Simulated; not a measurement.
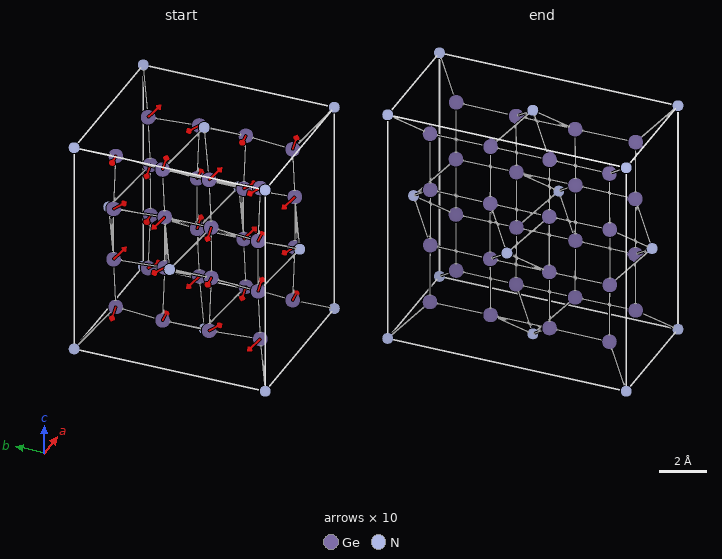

The structure of solid Ge8N (a generated structure, set up in Fmmm) (coarse preliminary run) before (left) and after (right) a relaxation, at one scale. The red arrows give the displacements (the part carried along by the change of the cell is left out), magnified 10 times.

The picture is a ball-and-stick view of the conventional cell (4 times the calculation's cell), seen from a free direction. Lengths and directions refer to the drawn axes.

Level of theory: DFT PBE, scalar-relativistic, plane waves, PAW. (plane-wave cutoff 420 eV; k-point mesh 4 × 4 × 4; occupations gaussian; smearing width 0.1 eV; no spin polarisation; cell and atoms relaxed; force threshold 0.04 eV/Å; at most 70 steps)

> What changed between the two?

The largest moves relative to the cell, 0.11 Å, are those of Ge atoms. N stays in place. The drawn cell changes as follows: a 7.444 → 5.577 Å (−25.1 %), b 8.854 → 11.052 Å (+24.8 %), c 9.995 → 11.105 Å (+11.1 %); the volume changes by +3.9 %. Among the contacts that change: Ge–Ge 2.156 → 2.735 Å, Ge–Ge 2.283 → 2.792 Å, Ge–Ge 2.507 → 2.803 Å, Ge–Ge 2.502 → 2.749 Å. Among the angles between lasting bonds that change: Ge–Ge–Ge 174.1° → 179.3°, Ge–Ge–Ge 174.6° → 179.3°. The space group, which depends on the tolerance, stays Fmmm (No. 69). The energy falls by 726 meV per atom in 12 accepted moves (14 points after the start). The largest force component goes from 1.9 to 0.026 eV/Å. Pressure: 22.83 GPa at the start and 0.03 GPa at the end. The SCF was repeated twice at an unchanged geometry on a basis and grid sized afresh for the cell, which shifted the energy by 27.8 meV per atom at most.

The PBE cell relaxation behind this (9 atoms in its input) took 1.7 min (wall time) on one thread of Intel Xeon 6975P-C (Granite Rapids), with a peak memory of 0.58 GiB. Command: `dft run input.yaml --threads 1 --pin off --max-ram 2560MiB --backend cpu --events-out ev --progress --plain --runs-dir out`. The host was shared, so the time is rough. The program was a development build.
